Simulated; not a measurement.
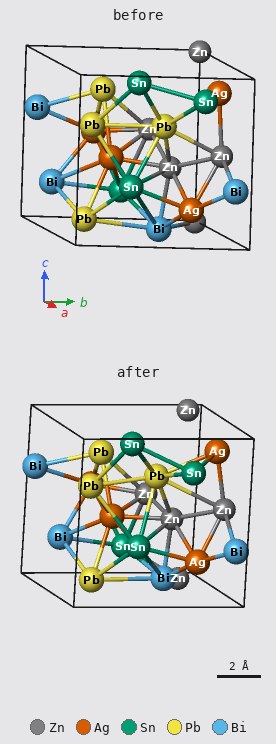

The structure of solid ZnAgSnBiPb (a generated structure, set up in P1) (coarse preliminary run) before (top) and after (bottom) a relaxation, at one scale.

The picture is a ball-and-stick view of the cell of the calculation, seen slightly off an axis.

Case: elements placed on the bcc lattice at random, relaxed further on a centred mesh.

Level of theory: DFT PBE, scalar-relativistic, plane waves, PAW. Settings: plane-wave cutoff 420 eV; k-point mesh 3 × 3 × 3; occupations gaussian; smearing width 0.1 eV; no spin polarisation; cell and atoms relaxed; force threshold 0.04 eV/Å; at most 25 steps.

Q: What changed between the two?

A: After 14 accepted moves (16 points after the start) the energy has fallen by 15.7 meV per atom. Largest force component: 0.32 eV/Å at the start, 0.02 eV/Å at the end. The pressure goes from 0.37 to 0.00 GPa. The line search rejected the trial step at point 13 of the run. At 1 point the geometry stayed and the basis and grid were re-selected for the new cell (energy shift of 0.1 meV per atom at most each time). The largest move relative to the cell is that of a Sn atom, 0.78 Å along [1 −3 −3]. By element the largest moves are Sn 0.78 Å, Zn 0.71 Å, Pb 0.55 Å, Ag 0.54 Å, Bi 0.48 Å. Cell: a 8.172 → 8.555 Å (+4.7 %), b 8.202 → 8.027 Å (−2.1 %), c 8.309 → 8.159 Å (−1.8 %), α 88.7° → 85.5°, β 84.7° → 86.6°, γ 67.2° → 68.7°. Volume +1.8 %. Among the contacts that change: Bi–Sn 3.652 → 4.719 Å, Bi–Zn 3.064 → 4.056 Å, Ag–Sn 3.110 → 4.000 Å, Sn–Zn 3.807 → 2.998 Å. Among the angles between lasting bonds that change: Sn–Zn–Bi 145.0° → 112.1°, Zn–Bi–Ag 75.7° → 101.3°, Sn–Zn–Bi 93.6° → 117.8°. The space group stays P1 (No. 1).

Timing: the PBE cell relaxation behind this (20 atoms in its input) took 8 min on 4 threads of Intel Xeon 6975P-C (Granite Rapids), with a peak memory of 2.8 GiB. Launch command: `dft run input.yaml --threads 4 --pin off --max-ram 9216MiB --backend cpu --events-out ev --progress --plain --runs-dir out`. The host was shared with other jobs. The program was a development build.
